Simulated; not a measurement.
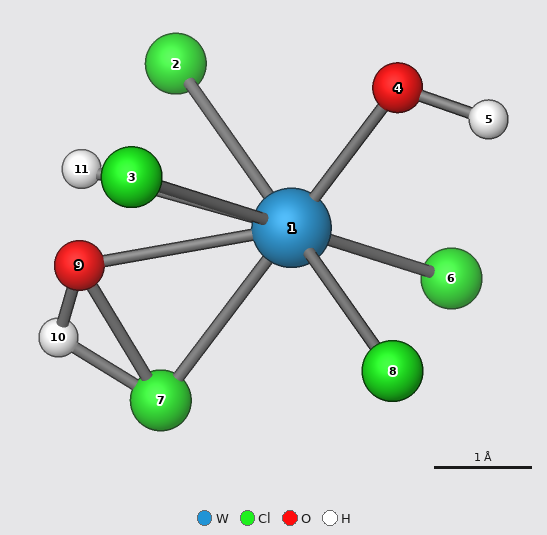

Fig. 1: The structure as given in the input (ball-and-stick view, seen at a tilt; atoms are numbered from 1 in the order of the input). Sticks mark near contacts.

# Geometry relaxation, with input and output: WH3Cl5O2 (part 1 of 2)

The run: geometry relaxation of WH3Cl5O2. Method and program: RHF/def2-SVP.

The input holds or restrains some coordinates. It belongs to a series of runs on one base structure; here: pulled along the bonds that form and break, towards end B. Figures and captions count atoms from 1; the log counts them from 0 in places.

The input:
```yaml
crystal:
  periodic: [false, false, false]
  atoms:
    - { symbol: W, position_ang: [0.0, 0.0, 0.0] }
    - { symbol: Cl, position_ang: [0.0, 0.0, 2.74] }
    - { symbol: Cl, position_ang: [2.39, 0.0, 0.0] }
    - { symbol: O, position_ang: [0.0, 1.94, 0.0] }
    - { symbol: H, position_ang: [-0.6343, 2.2771, -0.71] }
    - { symbol: Cl, position_ang: [-2.39, 0.0, 0.0] }
    - { symbol: Cl, position_ang: [0.0, -2.39, 0.0] }
    - { symbol: Cl, position_ang: [0.0, 0.0, -2.39] }
    - { symbol: O, position_ang: [1.4672, -1.5382, 0.7063] }
    - { symbol: H, position_ang: [1.0148, -2.4401, 0.751] }
    - { symbol: H, position_ang: [1.0355, -1.0857, 1.9242] }
basis:
  gaussian: { orbitals: def2-SVP }
hamiltonian:
  xc: hf
relax:
  f_tol: 0.15
  max_steps: 25
  restrain:
    - { distance: [0, 8], at: 1.94, k: 30.0 }
    - { distance: [10, 1], at: 1.37, k: 30.0 }
    - { distance: [0, 1], at: 3.59, k: 30.0 }
    - { distance: [10, 8], at: 2.21, k: 30.0 }
output:
  orbitals: {}
```

Run on 4 threads of Arm Neoverse V1, 24 GiB of memory available, shared host.

Launched with:
```bash
dft run input.yaml --threads 4 --pin off --max-ram 5120MiB --backend cpu --events-out ev --progress --plain --runs-dir out
```

Log:
```
The last accepted step is kept in [file] (removed where the run ends without a failure and the disk answers)
Engine: dft, aarch64-unknown-linux-gnu
Functional definition: HF
  exchange = exact_x
  correlation = 0
1647 factors; integrals over basis functions are off by at most 3.9e-4 eV
mean field evaluation 1: about -68394.4725 eV, gradient 8.4e1 eV
mean field evaluation 2: about -68394.8461 eV, gradient 8.4e1 eV
mean field evaluation 4: about -68410.2384 eV, gradient 3.1e1 eV
mean field evaluation 8: about -68412.9333 eV, gradient 3.0e0 eV
mean field evaluation 16: about -68414.7875 eV, gradient 3.0e0 eV
mean field evaluation 32: about -68402.1561 eV, gradient 5.4e1 eV
mean field evaluation 64: about -68414.6086 eV, gradient 1.1e0 eV
mean field evaluation 96: about -68396.5071 eV, gradient 7.3e1 eV
mean field evaluation 128: about -68410.6628 eV, gradient 2.4e1 eV
mean field evaluation 160: about -68406.9020 eV, gradient 1.5e1 eV
mean field evaluation 192: about -68412.9764 eV, gradient 1.5e0 eV
mean field evaluation 224: about -68414.7974 eV, gradient 2.5e0 eV
mean field evaluation 256: about -68410.1690 eV, gradient 2.6e0 eV
mean field evaluation 288: about -68405.8701 eV, gradient 8.1e0 eV
mean field evaluation 320: about -68405.2320 eV, gradient 1.1e1 eV
mean field evaluation 352: about -68403.4145 eV, gradient 1.4e1 eV
mean field evaluation 384: about -68378.3917 eV, gradient 6.4e1 eV
mean field -68414.93809050 eV, -2514.2026015153 hartree, gradient 2.3e-5 eV, S^2 0.000000; 4 other end points of the search recorded, 0 dependent functions left out
the calculation of the forces begins
reference -68414.93809050 eV, -2514.2026015153 hartree; 59, 59 occupied and 106, 106 virtual orbitals, 1647 factors
relax step   1: F+E_penalty+E_count = -68414.93809050 eV  Δ(F+E_penalty+E_count) = +0.000e0 eV  max|allowed force component| = 1.211e1 eV/Å  E_restraint = 24.50598283 eV  max|allowed force component, restraints' pulls added| = 2.857e1 eV/Å  Δτ_max = 0.0000 Å  (567 SCF iters, accepted)
  distance W 0 - O 8 = 2.2400 Å
  distance H 10 - Cl 1 = 1.7078 Å
  distance W 0 - Cl 1 = 2.7400 Å
  distance H 10 - O 8 = 1.3691 Å
these checks for a lower state are left out or cut short: starts, cluster_reference, orbital_swaps, neighbouring_geometries, increment
1647 factors; integrals over basis functions are off by at most 4.2e-4 eV
mean field -68417.49480595 eV, -2514.2965590752 hartree, gradient 2.7e-5 eV, S^2 0.000000; 0 other end points of the search recorded, 0 dependent functions left out
[... from here on the field's lines of each further geometry are left out, up to the last ...]
relax step   2: F+E_penalty+E_count = -68417.49480595 eV  Δ(F+E_penalty+E_count) = -2.557e0 eV  max|allowed force component| = 9.044e0 eV/Å  E_restraint = 11.22663196 eV  max|allowed force component, restraints' pulls added| = 2.086e1 eV/Å  Δτ_max = 0.1948 Å  (89 SCF iters, accepted)
relax step   3: F+E_penalty+E_count = -68419.89108413 eV  Δ(F+E_penalty+E_count) = -2.396e0 eV  max|allowed force component| = 7.214e0 eV/Å  E_restraint = 3.57751548 eV  max|allowed force component, restraints' pulls added| = 9.433e0 eV/Å  Δτ_max = 0.1949 Å  (87 SCF iters, accepted)
relax step   4: F+E_penalty+E_count = -68422.02665020 eV  Δ(F+E_penalty+E_count) = -2.136e0 eV  max|allowed force component| = 3.510e0 eV/Å  E_restraint = 0.51564678 eV  max|allowed force component, restraints' pulls added| = 4.975e0 eV/Å  Δτ_max = 0.1947 Å  (84 SCF iters, accepted)
relax step   5: F+E_penalty+E_count = -68423.50510687 eV  Δ(F+E_penalty+E_count) = -1.478e0 eV  max|allowed force component| = 2.148e0 eV/Å  E_restraint = 0.11814568 eV  max|allowed force component, restraints' pulls added| = 2.148e0 eV/Å  Δτ_max = 0.2000 Å  (88 SCF iters, accepted)
relax step   6: F+E_penalty+E_count = -68423.89167443 eV  Δ(F+E_penalty+E_count) = -3.866e-1 eV  max|allowed force component| = 1.846e0 eV/Å  E_restraint = 0.05233559 eV  max|allowed force component, restraints' pulls added| = 1.846e0 eV/Å  Δτ_max = 0.1945 Å  (83 SCF iters, accepted)
relax step   7: F+E_penalty+E_count = -68424.20879650 eV  Δ(F+E_penalty+E_count) = -3.171e-1 eV  max|allowed force component| = 1.844e0 eV/Å  E_restraint = 0.11491598 eV  max|allowed force component, restraints' pulls added| = 1.844e0 eV/Å  Δτ_max = 0.1950 Å  (87 SCF iters, accepted)
relax step   8: F+E_penalty+E_count = -68424.39841062 eV  Δ(F+E_penalty+E_count) = -1.896e-1 eV  max|allowed force component| = 1.548e0 eV/Å  E_restraint = 0.05953998 eV  max|allowed force component, restraints' pulls added| = 1.548e0 eV/Å  Δτ_max = 0.1998 Å  (82 SCF iters, accepted)
relax step   9: F+E_penalty+E_count = -68424.47246671 eV  Δ(F+E_penalty+E_count) = -7.406e-2 eV  max|allowed force component| = 1.186e0 eV/Å  E_restraint = 0.02741074 eV  max|allowed force component, restraints' pulls added| = 1.186e0 eV/Å  Δτ_max = 0.1963 Å  (86 SCF iters, accepted)
relax step  10: F+E_penalty+E_count = -68424.51547127 eV  Δ(F+E_penalty+E_count) = -4.300e-2 eV  max|allowed force component| = 1.002e0 eV/Å  E_restraint = 0.03903522 eV  max|allowed force component, restraints' pulls added| = 7.176e-1 eV/Å  Δτ_max = 0.1997 Å  (89 SCF iters, accepted)
relax step  11: F+E_penalty+E_count = -68424.56205459 eV  Δ(F+E_penalty+E_count) = -4.658e-2 eV  max|allowed force component| = 9.914e-1 eV/Å  E_restraint = 0.03429368 eV  max|allowed force component, restraints' pulls added| = 2.764e-1 eV/Å  Δτ_max = 0.2000 Å  (84 SCF iters, accepted)
relax step  12: F+E_penalty+E_count = -68424.58098877 eV  Δ(F+E_penalty+E_count) = -1.893e-2 eV  max|allowed force component| = 9.986e-1 eV/Å  E_restraint = 0.02991853 eV  max|allowed force component, restraints' pulls added| = 6.383e-1 eV/Å  Δτ_max = 0.1946 Å  (77 SCF iters, accepted)
relax step  13: F+E_penalty+E_count = -68424.62938644 eV  Δ(F+E_penalty+E_count) = -4.840e-2 eV  max|allowed force component| = 1.105e0 eV/Å  E_restraint = 0.02924293 eV  max|allowed force component, restraints' pulls added| = 7.208e-1 eV/Å  Δτ_max = 0.1990 Å  (87 SCF iters, accepted)
relax step  14: F+E_penalty+E_count = -68424.64107843 eV  Δ(F+E_penalty+E_count) = -1.169e-2 eV  max|allowed force component| = 1.377e0 eV/Å  E_restraint = 0.02025213 eV  max|allowed force component, restraints' pulls added| = 1.025e0 eV/Å  Δτ_max = 0.1980 Å  (80 SCF iters, accepted)
relax step  15: F+E_penalty+E_count = -68424.69280677 eV  Δ(F+E_penalty+E_count) = -5.173e-2 eV  max|allowed force component| = 1.187e0 eV/Å  E_restraint = 0.03199325 eV  max|allowed force component, restraints' pulls added| = 4.606e-1 eV/Å  Δτ_max = 0.1507 Å  (81 SCF iters, accepted)
relax step  16: F+E_penalty+E_count = -68424.72019127 eV  Δ(F+E_penalty+E_count) = -2.738e-2 eV  max|allowed force component| = 1.285e0 eV/Å  E_restraint = 0.03117858 eV  max|allowed force component, restraints' pulls added| = 3.150e-1 eV/Å  Δτ_max = 0.1375 Å  (76 SCF iters, accepted)
relax step  17: F+E_penalty+E_count = -68424.73073304 eV  Δ(F+E_penalty+E_count) = -1.054e-2 eV  max|allowed force component| = 1.227e0 eV/Å  E_restraint = 0.03662757 eV  max|allowed force component, restraints' pulls added| = 3.501e-1 eV/Å  Δτ_max = 0.0912 Å  (79 SCF iters, accepted)
relax step  18: F+E_penalty+E_count = -68424.73428398 eV  Δ(F+E_penalty+E_count) = -3.551e-3 eV  max|allowed force component| = 1.165e0 eV/Å  E_restraint = 0.03844762 eV  max|allowed force component, restraints' pulls added| = 2.778e-1 eV/Å  Δτ_max = 0.0962 Å  (80 SCF iters, accepted)
the calculation of the forces begins
reference -68424.73672728 eV, -2514.5626947751 hartree; 59, 59 occupied and 106, 106 virtual orbitals, 1646 factors
relax step  19: F+E_penalty+E_count = -68424.73672728 eV  Δ(F+E_penalty+E_count) = -2.443e-3 eV  max|allowed force component| = 1.180e0 eV/Å  E_restraint = 0.03746422 eV  max|allowed force component, restraints' pulls added| = 1.451e-1 eV/Å  Δτ_max = 0.0356 Å  (78 SCF iters, accepted)
  distance W 0 - O 8 = 1.9379 Å
  distance H 10 - Cl 1 = 1.3206 Å
  distance W 0 - Cl 1 = 3.5971 Å
  distance H 10 - O 8 = 2.2109 Å
1646 factors; integrals over basis functions are off by at most 8.7e-4 eV
mean field evaluation 576: about -68424.7367 eV, gradient 2.2e-5 eV
mean field evaluation 608: about -68423.0868 eV, gradient 3.3e0 eV
mean field evaluation 640: about -68424.7236 eV, gradient 5.9e-1 eV
```

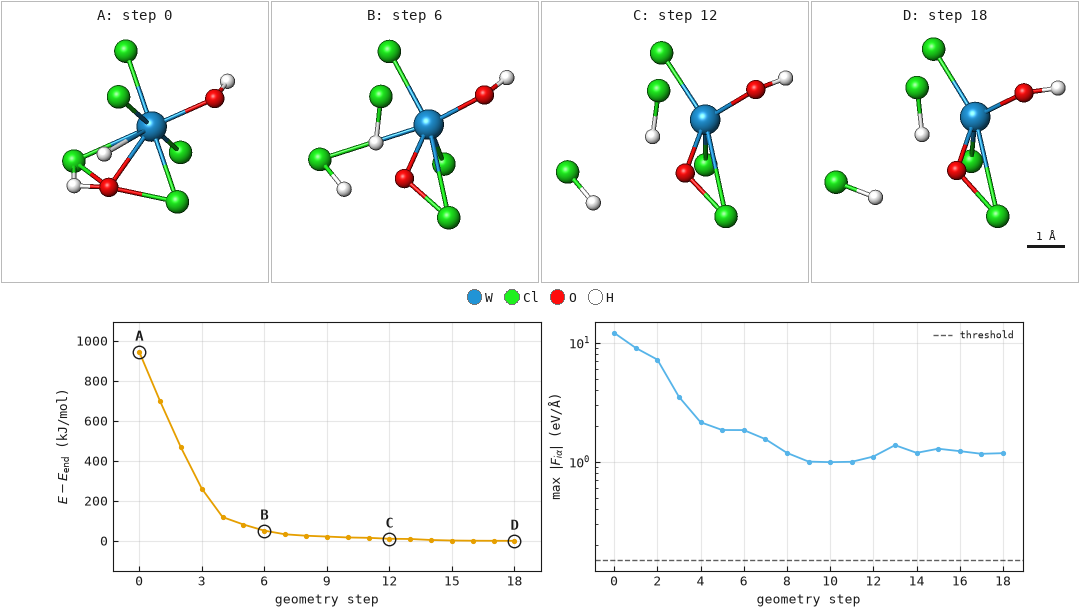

Fig. 2: Frames of the restrained relaxation (ball-and-stick view, seen at a tilt) above the curves, on which the letters mark them (the first geometry is step 0 here and step 1 in the log).

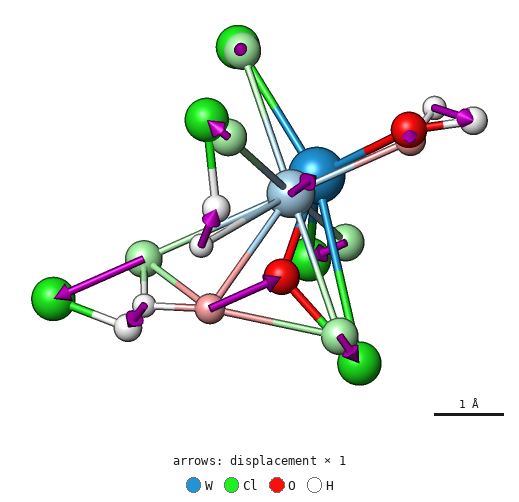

Fig. 3: Start (faint) and end (solid) with the displacements as pink arrows, at true length (ball-and-stick view, seen at a tilt). The two geometries are laid on each other by the best rigid fit. The atom that moves furthest after the best rigid fit is Cl7 (1.44 Å). Largest moves by element: Cl 1.44 Å, O 1.17 Å, H 1.13 Å, W 0.68 Å. Distances before and after: W1–Cl7 2.390 → 4.230 Å, Cl7–O9 1.838 → 3.487 Å, O9–H10 1.010 → 2.405 Å, W1–Cl2 2.740 → 3.597 Å. New bonds form: Cl2–H11 (1.71 → 1.32 Å). Bonds break: Cl7–O9 (1.84 → 3.49 Å), O9–H10 (1.01 → 2.40 Å), W1–Cl2 (2.74 → 3.60 Å), W1–Cl7 (2.39 → 4.23 Å). Among the angles that change: O4–W1–Cl8 90.0° → 136.1°, W1–O9–Cl3 69.5° → 115.3°, O4–W1–O9 133.4° → 96.7°. The energy falls by 945.4 kJ/mol in 18 geometry steps. The largest force component goes from 12 to 1.2 eV/Å. (Atoms are counted from 1 in the order of the input.)

```
mean field -68424.73672728 eV, -2514.5626947751 hartree, gradient 2.2e-5 eV, S^2 0.000000; 1 other end points of the search recorded, 0 dependent functions left out
the calculation of the forces begins
reference -68424.73672728 eV, -2514.5626947751 hartree; 59, 59 occupied and 106, 106 virtual orbitals, 1646 factors
Total energy: -68424.73672728 eV, -2514.5626947751 hartree
Atom 0 at    -0.297277     0.360687    -0.492914 Å, force     0.015771     0.017876    -0.188188 eV/Å
Atom 1 at    -0.278808    -0.179859     3.063269 Å, force     1.170538    -0.524965    -0.478095 eV/Å
Atom 2 at     2.753799     0.021917    -0.355955 Å, force    -0.130168    -0.046476     0.060607 eV/Å
Atom 3 at    -0.022405     2.025875     0.252565 Å, force     0.015458     0.052058    -0.026432 eV/Å
Atom 4 at     0.141482     2.909858    -0.047116 Å, force    -0.008573    -0.052160     0.023223 eV/Å
Atom 5 at    -2.522245    -0.012159    -0.156789 Å, force     0.010595    -0.001315    -0.003593 eV/Å
Atom 6 at     0.092158    -3.775371     0.305505 Å, force     0.100859     0.089680     0.008186 eV/Å
Atom 7 at    -0.041708    -0.586082    -2.571491 Å, force    -0.000298     0.008417    -0.000970 eV/Å
Atom 8 at     1.265207    -0.491430     0.273822 Å, force     0.099376     0.050953    -0.118375 eV/Å
Atom 9 at     1.004352    -2.881706     0.322221 Å, force    -0.093865    -0.088739    -0.000599 eV/Å
Atom 10 at     0.788645    -0.628631     2.428382 Å, force    -1.179692     0.494671     0.724236 eV/Å
Dipole moment:     0.513283     0.801883    -0.191394 e Å
```

Trajectory as extended XYZ (Å, eV, eV/Å), 19 frames, from step=1 to step=19:
```
11
Properties=species:S:1:pos:R:3:forces:R:3 step=1 energy=-68414.93809
W     0.0000    0.0000    0.0000   -2.8508   5.6586  -1.1503
Cl    0.0000    0.0000    2.7400    1.9050  -2.1337  -1.7754
Cl    2.3900    0.0000    0.0000    3.9845   1.1063   0.3771
O     0.0000    1.9400    0.0000   -1.7319  -2.0254  -2.0137
H    -0.6343    2.2771   -0.7100    1.7781  -0.6131   2.0859
Cl   -2.3900    0.0000    0.0000    0.1060  -0.2158   0.2285
Cl    0.0000   -2.3900    0.0000  -12.1058  -7.3430  -5.7885
Cl    0.0000    0.0000   -2.3900    0.1529  -0.2136   0.3782
O     1.4672   -1.5382    0.7063    8.2601  10.5396   3.7534
H     1.0148   -2.4401    0.7510    1.5881  -6.5963   2.6146
H     1.0355   -1.0857    1.9242   -1.0862   1.8365   1.2903
11
Properties=species:S:1:pos:R:3:forces:R:3 step=2 energy=-68417.49481
W     0.0240   -0.0069   -0.1446   -2.2193   3.3780   1.5648
Cl    0.0444   -0.0479    2.8809    2.4365  -2.5479  -2.3411
Cl    2.4358    0.0217   -0.0062    3.1414   0.0339   0.7079
O    -0.0093    1.9171   -0.0134   -1.1211  -1.8135  -1.6020
H    -0.6242    2.2757   -0.6976    1.1202  -0.2489   1.4885
Cl   -2.3867   -0.0024    0.0011    0.4089  -0.1666  -0.0347
Cl   -0.0671   -2.4498   -0.0263   -8.3697  -6.2164  -2.8265
Cl    0.0019   -0.0023   -2.3998    0.1682  -0.1447  -1.5474
O     1.4857   -1.4858    0.6071    6.3366   9.0440   0.8549
H     1.0198   -2.4628    0.7426    0.2570  -3.9975   0.9596
H     0.9589   -0.9935    2.0778   -2.1587   2.6795   2.7760
11
Properties=species:S:1:pos:R:3:forces:R:3 step=3 energy=-68419.89108
W     0.0468   -0.0234   -0.2327   -2.3391   2.2425   3.0904
Cl    0.0823   -0.0883    2.9932    1.5928  -1.6554  -1.6478
Cl    2.4792    0.0287   -0.0020    2.5680  -0.4646   0.6790
O    -0.0165    1.8938   -0.0284   -0.3933  -1.8440  -1.0825
H    -0.6169    2.2757   -0.6851    0.5103   0.0314   0.9016
Cl   -2.3786   -0.0041   -0.0017    0.6234  -0.1657  -0.1719
Cl   -0.1369   -2.5150   -0.0351   -4.8191  -4.8005  -0.4839
Cl    0.0043   -0.0037   -2.4318    0.1693  -0.1376  -2.8135
O     1.5190   -1.4001    0.4656    4.6775   7.2140  -0.0797
H     1.0193   -2.4760    0.7370   -1.1632  -2.1387  -0.4823
H     0.8812   -0.9246    2.2427   -1.4266   1.7186   2.0905
11
Properties=species:S:1:pos:R:3:forces:R:3 step=4 energy=-68422.02665
W     0.0466   -0.0375   -0.2940   -2.2050   1.8711   2.0722
Cl    0.1112   -0.1199    3.1458    0.6841  -0.7238  -0.8650
Cl    2.5650    0.0462    0.0092    2.0572   0.0708   0.2520
O    -0.0145    1.8512   -0.0534   -0.0563  -1.3580  -0.5911
H    -0.6124    2.2788   -0.6663    0.1552   0.1809   0.4550
Cl   -2.3593   -0.0106   -0.0106    0.5639  -0.1880  -0.1625
Cl   -0.2253   -2.6156   -0.0122   -0.9250  -2.4002   0.9332
Cl    0.0103   -0.0105   -2.5227    0.1459  -0.2051  -2.0437
O     1.5441   -1.2478    0.3470    2.2156   3.5096   0.1027
H     0.9879   -2.4675    0.6990   -2.0853  -1.4825  -1.2851
H     0.8297   -0.9038    2.3798   -0.5506   0.7252   1.1324
```

The run behind this (11 atoms in its input) took 1.9 min (wall time) on 4 threads of Arm Neoverse V1. The machine was shared, so the time is rough. The program was a development build.
